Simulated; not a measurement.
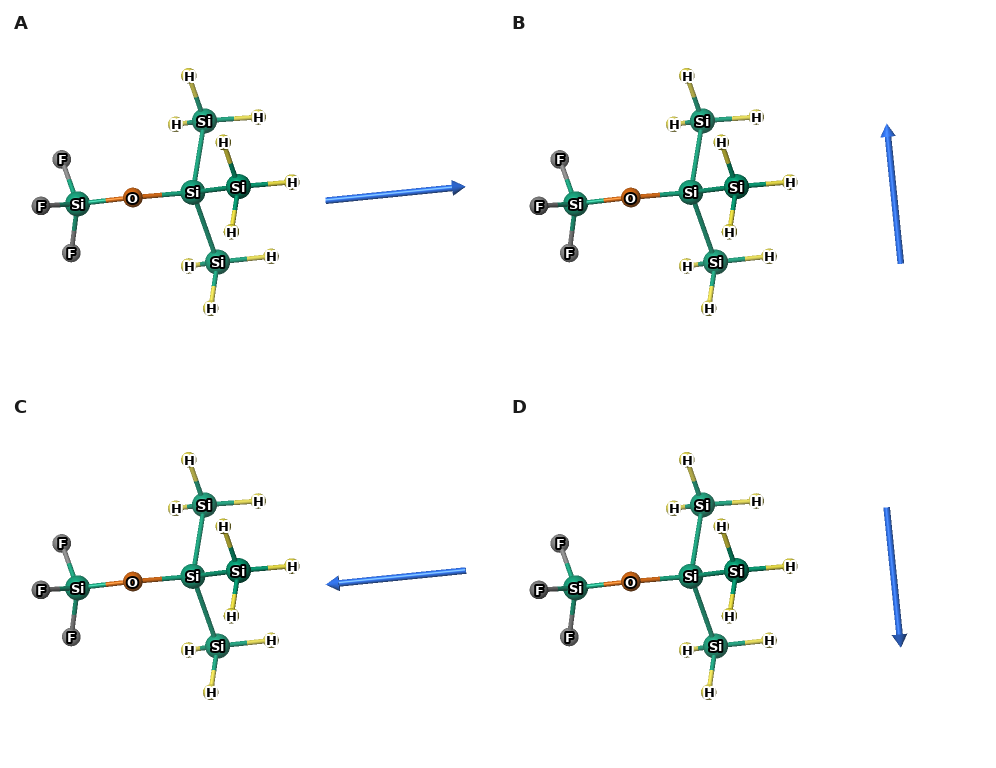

The same molecule four times, each with an arrow. The computed structure is the end point of a PBE0-D4/def2-TZVP optimisation. Method: RKS PBE0-D4/def2-TZVP.

**Which arrow points along the dipole moment, from the negative to the positive end?**

A. The dipole moment is 1.94 D.

Cost: the PBE0-D4/def2-TZVP vibrational analysis behind this needed 4.2 min (wall time) on one NVIDIA H100 GPU, with 4 threads of AMD EPYC 7R13. Shared host and GPU; development build.
